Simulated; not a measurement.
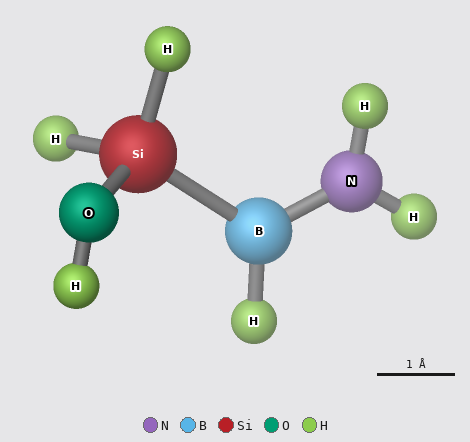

The starting structure (ball-and-stick view, seen at a tilt). Bond lengths as drawn: B–H 1.21 Å, B–N 1.40 Å, B–Si 2.02 Å, H–N 1.02 Å, H–O 0.97 Å, H–Si 1.50 to 1.51 Å and O–Si 1.69 Å.

**Run report: BSiNH$_{6}$O, nudged elastic band (part 1 of 2)**

BSiNH$_{6}$O, computed with RKS PBE-D4/def2-mTZVP.

The run did not end well. It belongs to a series of runs on one base structure; here: band between the two ends.

### Input
```yaml
crystal:
  periodic: [false, false, false]
  atoms:
    - { symbol: "N", position_ang: [-1.312797, 1.362168, -0.028435] }
    - { symbol: B, position_ang: [-0.678796, 0.229353, -0.540374] }
    - { symbol: Si, position_ang: [0.711834, -0.760627, 0.548015] }
    - { symbol: O, position_ang: [2.164536, -0.983601, -0.287136] }
    - { symbol: H, position_ang: [-2.026279, 1.885091, -0.535118] }
    - { symbol: H, position_ang: [-1.112463, 1.761232, 0.887369] }
    - { symbol: H, position_ang: [-1.00084, -0.122145, -1.649624] }
    - { symbol: H, position_ang: [0.159552, -2.086652, 1.014244] }
    - { symbol: H, position_ang: [1.114425, -0.006358, 1.784933] }
    - { symbol: H, position_ang: [2.063829, -1.329661, -1.190875] }
basis:
  gaussian: { orbitals: def2-mTZVP }
hamiltonian:
  xc: pbe
  dispersion: d4
neb:
  order_check: false
  images: 5
  f_tol: 0.03
  max_iterations: 60
  final_atoms:
    - { symbol: "N", position_ang: [-0.95982606, 1.30002193, -0.62260168] }
    - { symbol: B, position_ang: [-1.1280696, 0.18024862, 0.18911243] }
    - { symbol: Si, position_ang: [0.52111762, -0.93626428, 0.49553578] }
    - { symbol: O, position_ang: [1.72045025, -0.11860751, -0.38184732] }
    - { symbol: H, position_ang: [-1.70462473, 1.95203936, -0.86376326] }
    - { symbol: H, position_ang: [-0.05891217, 1.54190156, -1.03566182] }
    - { symbol: H, position_ang: [-2.21817139, -0.04823525, 0.64490071] }
    - { symbol: H, position_ang: [0.3881376, -2.35658045, 0.00562596] }
    - { symbol: H, position_ang: [0.9148547, -1.05064757, 1.94697769] }
    - { symbol: H, position_ang: [2.6080448, -0.51507642, -0.37527949] }
  initial_path:
    images:
      - { positions_ang: [[-1.312797, 1.362168, -0.028435], [-0.678796, 0.229353, -0.540374], [0.711834, -0.760627, 0.548015], [2.164536, -0.983601, -0.287136], [-2.026279, 1.885091, -0.535118], [-1.112463, 1.761232, 0.887369], [-1.00084, -0.122145, -1.649624], [0.159552, -2.086652, 1.014244], [1.114425, -0.006358, 1.784933], [2.063829, -1.329661, -1.190875]] }
      - { positions_ang: [[-1.05613034, 1.48621188, -0.05798664], [-0.70394605, 0.24291586, -0.40673925], [0.68414682, -0.79119909, 0.54891073], [2.17082621, -0.84947036, -0.29840851], [-1.83719214, 1.63457889, -0.7123807], [-1.20654046, 1.90393345, 0.72581547], [-1.23584892, -0.15384215, -1.29061298], [0.20863669, -2.14277083, 0.82155411], [1.03928478, -0.17559213, 1.86426195], [2.0197644, -1.20596551, -1.19141517]] }
      - { positions_ang: [[-0.79946368, 1.61025576, -0.08753827], [-0.72909609, 0.25647872, -0.2731045], [0.65645965, -0.82177118, 0.54980647], [2.17711643, -0.71533972, -0.30968101], [-1.64810529, 1.38406677, -0.88964341], [-1.30061791, 2.04663491, 0.56426193], [-1.47085783, -0.1855393, -0.93160195], [0.25772137, -2.19888966, 0.62886421], [0.96414455, -0.34482627, 1.94359089], [1.97569981, -1.08227002, -1.19195535]] }
      - { positions_ang: [[-0.54279702, 1.73429963, -0.11708991], [-0.75424614, 0.27004157, -0.13946975], [0.62877247, -0.85234327, 0.5507022], [2.18340664, -0.58120908, -0.32095352], [-1.45901843, 1.13355466, -1.06690611], [-1.39469537, 2.18933636, 0.4027084], [-1.70586675, -0.21723645, -0.57259093], [0.30680606, -2.2550085, 0.43617432], [0.88900433, -0.5140604, 2.02291984], [1.93163521, -0.95857452, -1.19249552]] }
      - { positions_ang: [[-0.6818067, 1.5895404, -0.28559383], [-0.87885396, 0.24011059, -0.02994236], [0.59288752, -0.88031694, 0.53231339], [2.02908785, -0.42700856, -0.34125145], [-1.5408872, 1.40638289, -0.99919183], [-0.9494343, 1.97352476, -0.07674834], [-1.87663496, -0.16090272, -0.16676038], [0.33391657, -2.28886581, 0.2926582], [0.89762112, -0.69292279, 1.99760579], [2.15710507, -0.81074182, -0.92009018]] }
      - { positions_ang: [[-0.82081638, 1.44478116, -0.45409775], [-1.00346178, 0.21017961, 0.07958503], [0.55700257, -0.90829061, 0.51392459], [1.87476905, -0.27280803, -0.36154939], [-1.62275597, 1.67921113, -0.93147755], [-0.50417324, 1.75771316, -0.55620508], [-2.04740318, -0.10456899, 0.23907016], [0.36102709, -2.32272313, 0.14914208], [0.90623791, -0.87178518, 1.97229174], [2.38257493, -0.66290912, -0.64768484]] }
      - { positions_ang: [[-0.95982606, 1.30002193, -0.62260168], [-1.1280696, 0.18024862, 0.18911243], [0.52111762, -0.93626428, 0.49553578], [1.72045025, -0.11860751, -0.38184732], [-1.70462473, 1.95203936, -0.86376326], [-0.05891217, 1.54190156, -1.03566182], [-2.21817139, -0.04823525, 0.64490071], [0.3881376, -2.35658045, 0.00562596], [0.9148547, -1.05064757, 1.94697769], [2.6080448, -0.51507642, -0.37527949]] }
```

Launch command:
```bash
dft run input.yaml --threads 2 --pin off --max-ram 3072MiB --backend cpu --events-out ev --progress --plain --runs-dir out
```

### Output
```
Engine: dft, x86_64-unknown-linux-gnu
Functional definition: PBE
  parameter kappa = 0.804
  parameter beta = 0.06672455060314922
  exchange = pbe_x(kappa = kappa, mu = beta*pi^2/3)
  correlation = pbe_c(beta = beta)
942 factors; their error is unknown
mean field evaluation 1: about -12168.8882 eV, gradient 8.7e1 eV
mean field evaluation 2: about -12115.5290 eV, gradient 1.7e2 eV
mean field evaluation 4: about -12182.0884 eV, gradient 1.4e1 eV
mean field evaluation 8: about -12182.5661 eV, gradient 2.5e-1 eV
mean field evaluation 16: about -12182.5457 eV, gradient 5.2e-4 eV
mean field -12182.54565430 eV, -447.7002951696 hartree, gradient 4.6e-5 eV, S^2 0.000000; 0 other end points of the search recorded, 0 dependent functions left out
the calculation of the forces begins
reference -12182.54569752 eV, -447.7002967577 hartree; 20, 20 occupied and 82, 82 virtual orbitals, 942 factors
942 factors; their error is unknown
mean field evaluation 32: about -12182.6524 eV, gradient 1.2e-2 eV
mean field -12182.65241277 eV, -447.7042184710 hartree, gradient 5.8e-5 eV, S^2 0.000000; 0 other end points of the search recorded, 0 dependent functions left out
[... from here on the field's lines of each further geometry are left out, up to the last ...]
NEB iter   1: max|band force component| = 1.752e2 eV/Å  barrier→ = 35.9444 eV  barrier← = 36.0594 eV  Δτ_max = 0.2000 Å  (196 SCF iters)
NEB iter   2: max|band force component| = 8.229e1 eV/Å  barrier→ = 16.1477 eV  barrier← = 16.2627 eV  Δτ_max = 0.2000 Å  (167 SCF iters)
NEB iter   3: max|band force component| = 4.109e1 eV/Å  barrier→ = 7.3522 eV  barrier← = 7.4673 eV  Δτ_max = 0.1992 Å  (168 SCF iters)
NEB iter   4: max|band force component| = 1.730e1 eV/Å  barrier→ = 2.6020 eV  barrier← = 2.7170 eV  Δτ_max = 0.1995 Å  (155 SCF iters)
NEB iter   5: max|band force component| = 8.930e0 eV/Å  barrier→ = 1.8356 eV  barrier← = 1.9507 eV  Δτ_max = 0.2000 Å  (146 SCF iters)
NEB iter   6: max|band force component| = 3.503e0 eV/Å  barrier→ = 1.6386 eV  barrier← = 1.7536 eV  Δτ_max = 0.2000 Å  (163 SCF iters)
NEB iter   7: max|band force component| = 7.256e0 eV/Å  barrier→ = 2.1688 eV  barrier← = 2.2838 eV  Δτ_max = 0.1019 Å  (162 SCF iters)
NEB iter   8: max|band force component| = 2.114e0 eV/Å  barrier→ = 1.2195 eV  barrier← = 1.3345 eV  Δτ_max = 0.1977 Å  (154 SCF iters)
NEB iter   9: max|band force component| = 1.455e0 eV/Å  barrier→ = 0.8035 eV  barrier← = 0.9185 eV  Δτ_max = 0.1964 Å  (149 SCF iters)
NEB iter  10: max|band force component| = 1.101e0 eV/Å  barrier→ = 0.4525 eV  barrier← = 0.5676 eV  Δτ_max = 0.2000 Å  (149 SCF iters)
NEB iter  11: max|band force component| = 8.387e-1 eV/Å  barrier→ = 0.2533 eV  barrier← = 0.3683 eV  Δτ_max = 0.1972 Å  (156 SCF iters)
NEB iter  12: max|band force component| = 1.057e0 eV/Å  barrier→ = 0.1457 eV  barrier← = 0.2607 eV  Δτ_max = 0.0988 Å  (142 SCF iters)
NEB iter  13: max|band force component| = 6.484e-1 eV/Å  barrier→ = 0.1030 eV  barrier← = 0.2180 eV  Δτ_max = 0.1914 Å  (146 SCF iters)
NEB iter  14: max|band force component| = 5.323e-1 eV/Å  barrier→ = 0.0897 eV  barrier← = 0.2047 eV  Δτ_max = 0.1893 Å  (151 SCF iters)
NEB iter  15: max|band force component| = 4.834e-1 eV/Å  barrier→ = 0.0910 eV  barrier← = 0.2060 eV  CI = image 2  Δτ_max = 0.2000 Å  (152 SCF iters)
NEB iter  16: max|band force component| = 6.446e-1 eV/Å  barrier→ = 0.0696 eV  barrier← = 0.1846 eV  CI = image 3  Δτ_max = 0.1009 Å  (154 SCF iters)
NEB iter  17: max|band force component| = 2.492e-1 eV/Å  barrier→ = 0.0651 eV  barrier← = 0.1801 eV  CI = image 2  Δτ_max = 0.1615 Å  (148 SCF iters)
NEB iter  18: max|band force component| = 4.211e-1 eV/Å  barrier→ = 0.0527 eV  barrier← = 0.1677 eV  CI = image 3  Δτ_max = 0.1998 Å  (153 SCF iters)
NEB iter  19: max|band force component| = 2.824e-1 eV/Å  barrier→ = 0.0837 eV  barrier← = 0.1987 eV  CI = image 2  Δτ_max = 0.1970 Å  (153 SCF iters)
NEB iter  20: max|band force component| = 4.995e-1 eV/Å  barrier→ = 0.0817 eV  barrier← = 0.1967 eV  CI = image 2  Δτ_max = 0.1004 Å  (155 SCF iters)
NEB iter  21: max|band force component| = 4.601e-1 eV/Å  barrier→ = 0.0703 eV  barrier← = 0.1853 eV  CI = image 2  Δτ_max = 0.2000 Å  (149 SCF iters)
NEB iter  22: max|band force component| = 1.243e0 eV/Å  barrier→ = 0.0725 eV  barrier← = 0.1875 eV  CI = image 3  Δτ_max = 0.1178 Å  (151 SCF iters)
NEB iter  23: max|band force component| = 1.502e0 eV/Å  barrier→ = 0.0651 eV  barrier← = 0.1801 eV  CI = image 3  Δτ_max = 0.1425 Å  (149 SCF iters)
NEB iter  24: max|band force component| = 6.634e-1 eV/Å  barrier→ = 0.1132 eV  barrier← = 0.2282 eV  CI = image 2  Δτ_max = 0.2000 Å  (147 SCF iters)
NEB iter  25: max|band force component| = 1.168e0 eV/Å  barrier→ = 0.0699 eV  barrier← = 0.1850 eV  CI = image 3  Δτ_max = 0.1988 Å  (151 SCF iters)
NEB iter  26: max|band force component| = 5.072e-1 eV/Å  barrier→ = 0.0734 eV  barrier← = 0.1884 eV  CI = image 2  Δτ_max = 0.1385 Å  (156 SCF iters)
NEB iter  27: max|band force component| = 5.256e-1 eV/Å  barrier→ = 0.0618 eV  barrier← = 0.1768 eV  CI = image 3  Δτ_max = 0.1590 Å  (146 SCF iters)
NEB iter  28: max|band force component| = 1.246e-1 eV/Å  barrier→ = 0.0624 eV  barrier← = 0.1774 eV  CI = image 3  Δτ_max = 0.0530 Å  (145 SCF iters)
NEB iter  29: max|band force component| = 1.011e-1 eV/Å  barrier→ = 0.0623 eV  barrier← = 0.1773 eV  CI = image 3  Δτ_max = 0.0765 Å  (151 SCF iters)
NEB iter  30: max|band force component| = 1.289e-1 eV/Å  barrier→ = 0.0619 eV  barrier← = 0.1769 eV  CI = image 3  Δτ_max = 0.0389 Å  (151 SCF iters)
NEB iter  31: max|band force component| = 1.036e-1 eV/Å  barrier→ = 0.0614 eV  barrier← = 0.1764 eV  CI = image 3  Δτ_max = 0.0390 Å  (150 SCF iters)
NEB iter  32: max|band force component| = 4.146e-2 eV/Å  barrier→ = 0.0601 eV  barrier← = 0.1752 eV  CI = image 3  Δτ_max = 0.0390 Å  (150 SCF iters)
NEB iter  33: max|band force component| = 4.863e-2 eV/Å  barrier→ = 0.0585 eV  barrier← = 0.1736 eV  CI = image 3  Δτ_max = 0.0390 Å  (148 SCF iters)
NEB iter  34: max|band force component| = 4.879e-2 eV/Å  barrier→ = 0.0567 eV  barrier← = 0.1717 eV  CI = image 3  Δτ_max = 0.0390 Å  (148 SCF iters)
NEB iter  35: max|band force component| = 6.323e-2 eV/Å  barrier→ = 0.0543 eV  barrier← = 0.1694 eV  CI = image 3  Δτ_max = 0.0195 Å  (148 SCF iters)
NEB iter  36: max|band force component| = 4.379e-2 eV/Å  barrier→ = 0.0529 eV  barrier← = 0.1679 eV  CI = image 3  Δτ_max = 0.0195 Å  (154 SCF iters)
NEB iter  37: max|band force component| = 4.409e-2 eV/Å  barrier→ = 0.0515 eV  barrier← = 0.1665 eV  CI = image 3  Δτ_max = 0.0195 Å  (146 SCF iters)
NEB iter  38: max|band force component| = 4.687e-2 eV/Å  barrier→ = 0.0502 eV  barrier← = 0.1652 eV  CI = image 3  Δτ_max = 0.0390 Å  (151 SCF iters)
NEB iter  39: max|band force component| = 5.232e-2 eV/Å  barrier→ = 0.0475 eV  barrier← = 0.1625 eV  CI = image 3  Δτ_max = 0.0390 Å  (143 SCF iters)
NEB iter  40: max|band force component| = 5.778e-2 eV/Å  barrier→ = 0.0447 eV  barrier← = 0.1597 eV  CI = image 3  Δτ_max = 0.0390 Å  (140 SCF iters)
NEB iter  41: max|band force component| = 6.316e-2 eV/Å  barrier→ = 0.0417 eV  barrier← = 0.1567 eV  CI = image 3  Δτ_max = 0.0390 Å  (150 SCF iters)
NEB iter  42: max|band force component| = 6.900e-2 eV/Å  barrier→ = 0.0387 eV  barrier← = 0.1537 eV  CI = image 3  Δτ_max = 0.0780 Å  (151 SCF iters)
NEB iter  43: max|band force component| = 1.186e0 eV/Å  barrier→ = 0.0395 eV  barrier← = 0.1545 eV  CI = image 4  Δτ_max = 0.0779 Å  (149 SCF iters)
NEB iter  44: max|band force component| = 7.748e-1 eV/Å  barrier→ = 0.0515 eV  barrier← = 0.1665 eV  CI = image 3  Δτ_max = 0.1556 Å  (148 SCF iters)
NEB iter  45: max|band force component| = 1.335e0 eV/Å  barrier→ = 0.0417 eV  barrier← = 0.1567 eV  CI = image 4  Δτ_max = 0.2000 Å  (147 SCF iters)
NEB iter  46: max|band force component| = 2.174e-1 eV/Å  barrier→ = 0.0429 eV  barrier← = 0.1579 eV  CI = image 4  Δτ_max = 0.1495 Å  (152 SCF iters)
NEB iter  47: max|band force component| = 1.659e-1 eV/Å  barrier→ = 0.0432 eV  barrier← = 0.1582 eV  CI = image 4  Δτ_max = 0.2000 Å  (146 SCF iters)
NEB iter  48: max|band force component| = 9.981e-1 eV/Å  barrier→ = 0.1195 eV  barrier← = 0.2345 eV  CI = image 2  Δτ_max = 0.1008 Å  (156 SCF iters)
NEB iter  49: max|band force component| = 5.267e-1 eV/Å  barrier→ = 0.1257 eV  barrier← = 0.2407 eV  CI = image 2  Δτ_max = 0.1993 Å  (144 SCF iters)
NEB iter  50: max|band force component| = 6.879e-1 eV/Å  barrier→ = 0.0560 eV  barrier← = 0.1710 eV  CI = image 3  Δτ_max = 0.1990 Å  (150 SCF iters)
NEB iter  51: max|band force component| = 6.070e-1 eV/Å  barrier→ = 0.0504 eV  barrier← = 0.1654 eV  CI = image 2  Δτ_max = 0.2000 Å  (142 SCF iters)
NEB iter  52: max|band force component| = 5.648e-1 eV/Å  barrier→ = 0.0437 eV  barrier← = 0.1587 eV  CI = image 3  Δτ_max = 0.2000 Å  (145 SCF iters)
NEB iter  53: max|band force component| = 2.336e-1 eV/Å  barrier→ = 0.0565 eV  barrier← = 0.1715 eV  CI = image 2  Δτ_max = 0.1984 Å  (153 SCF iters)
NEB iter  54: max|band force component| = 5.528e-1 eV/Å  barrier→ = 0.0401 eV  barrier← = 0.1551 eV  CI = image 3  Δτ_max = 0.2000 Å  (146 SCF iters)
NEB iter  55: max|band force component| = 2.684e-1 eV/Å  barrier→ = 0.0596 eV  barrier← = 0.1746 eV  CI = image 2  Δτ_max = 0.1734 Å  (143 SCF iters)
NEB iter  56: max|band force component| = 4.493e-1 eV/Å  barrier→ = 0.0423 eV  barrier← = 0.1573 eV  CI = image 3  Δτ_max = 0.2000 Å  (147 SCF iters)
NEB iter  57: max|band force component| = 2.910e-1 eV/Å  barrier→ = 0.0560 eV  barrier← = 0.1710 eV  CI = image 2  Δτ_max = 0.1902 Å  (142 SCF iters)
NEB iter  58: max|band force component| = 3.261e-1 eV/Å  barrier→ = 0.0444 eV  barrier← = 0.1594 eV  CI = image 3  Δτ_max = 0.2000 Å  (144 SCF iters)
NEB iter  59: max|band force component| = 3.013e-1 eV/Å  barrier→ = 0.0684 eV  barrier← = 0.1834 eV  CI = image 2  Δτ_max = 0.1983 Å  (142 SCF iters)
the calculation of the forces begins
reference -12182.51684521 eV, -447.6992364550 hartree; 20, 20 occupied and 82, 82 virtual orbitals, 942 factors
these checks for a lower state are left out or cut short: starts, cluster_reference, orbital_swaps, neighbouring_geometries, increment
942 factors; their error is unknown
mean field -12182.58666909 eV, -447.7018024351 hartree, gradient 1.2e-5 eV, S^2 0.000000; 0 other end points of the search recorded, 0 dependent functions left out
the calculation of the forces begins
reference -12182.58671195 eV, -447.7018040102 hartree; 20, 20 occupied and 82, 82 virtual orbitals, 942 factors
NEB iter  60: max|band force component| = 1.427e-1 eV/Å  barrier→ = 0.0426 eV  barrier← = 0.1576 eV  CI = image 2  Δτ_max = 0.1804 Å  (141 SCF iters)
```

Time and hardware: the PBE-D4/def2-mTZVP path search behind this (10 atoms in its input) lasted 6.2 min of wall time on 2 threads of Intel Xeon Platinum 8375C (Ice Lake), with a peak memory of 0.15 GiB. The host was shared, so the time is rough. The program was a development build.
